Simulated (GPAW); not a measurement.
# GeCl$_{2}$: property calculation

System: GeCl$_{2}$, SMILES [Cl][Ge][Cl].
Method: M06-L/plane waves, scalar-relativistic datasets (GPAW 26.7.0).

The run did not end well. The geometry comes from this level: GFN2-xTB.

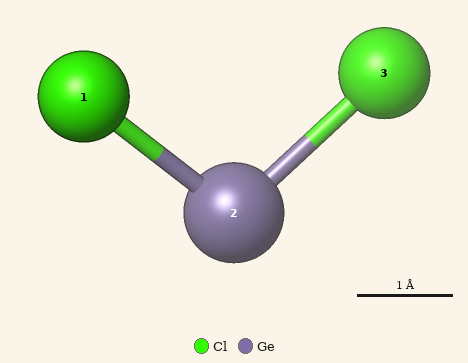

Fig. 1: The input geometry (ball-and-stick view, seen at a tilt; atoms are numbered from 1 in the order of the input). Sticks mark near contacts.

### The input (sp.py)
```python
import numpy as np
from ase import Atoms
from ase.units import Bohr
from gpaw import GPAW, PW

# Atomic positions
positions_bohr = np.array(
              [[ -0.051117,  -3.138060,   0.789830],
               [ -0.802019,   0.111815,  -1.562010],
               [  0.853117,   3.026245,   0.772180]])
system = Atoms('ClGeCl', positions=positions_bohr * Bohr)
system.set_cell([13.0, 13.0, 13.0])
system.center()

# Ground state
calc = GPAW(mode=PW(400),
            xc='M06-L',
            eigensolver='etdm-fdpw',
            convergence={'eigenstates': 1e-06},
            maxiter=80,
            symmetry='off',
            txt='cl2ge.txt')
system.calc = calc

energy = system.get_potential_energy()
print(f'Energy                  {energy:.5f} eV')
```

Launched with:
```bash
python sp.py
```

### What the run reported

- outcome: stopped at the time limit
- hardware: 1 thread of Intel Xeon (Granite Rapids), 12 GiB of memory available, shared host
- wall time: 4.9 min
- peak memory: 0.64 GiB

### What went wrong

The run was cut off by its time limit, so the output is incomplete.
